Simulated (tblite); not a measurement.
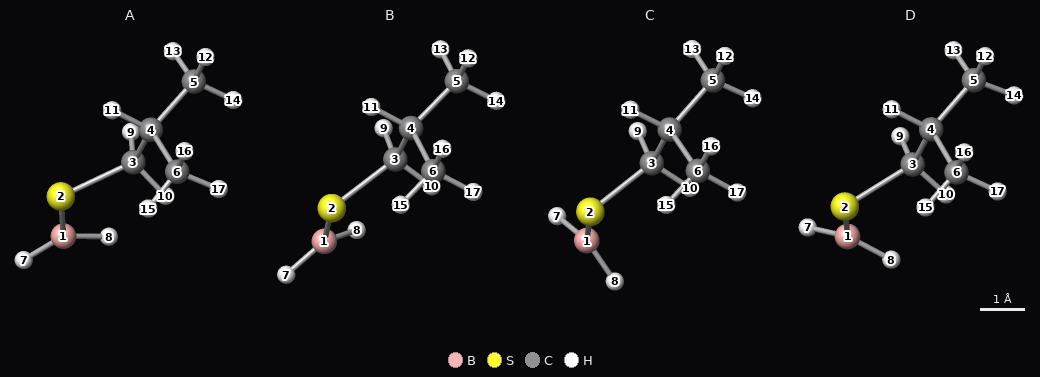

4 geometries from one relaxation of C₄H₁₁BS, in shuffled order. A ball-and-stick model, seen from a free direction.

Theory: GFN2-xTB geometry optimisation, gas phase (tblite). 

Put them in the order of the run, from the start to the converged end.

C, D, A, B. They are steps 0, 25, 34, 107, at +22.5 kcal/mol, +14.1 kcal/mol, +2.97 kcal/mol relative to the last. The atom that moves furthest after the best rigid fit is H7 (1.55 Å). By element the largest moves are H 1.55 Å, S 0.19 Å, C 0.13 Å, B 0.08 Å. Near-neighbour distances that change, for instance: B1–S2 1.899 → 1.743 Å, C5–H12 1.116 → 1.087 Å, C3–C4 1.550 → 1.525 Å, S2–C3 1.824 → 1.845 Å. Bond angles that change, for instance: B1–S2–C3 94.0° → 103.4°, S2–C3–H10 111.2° → 107.5°, H7–B1–H8 120.2° → 122.7°. Groups turn about B1–S2 by about 90°. The energy falls by 22.5 kcal/mol in 107 geometry steps.

Cost: the GFN2-xTB geometry optimisation behind this (17 atoms in its input) took 1.3 s on one thread of AMD EPYC, with a peak memory of 0.18 GiB. The host was shared, so the time is rough.
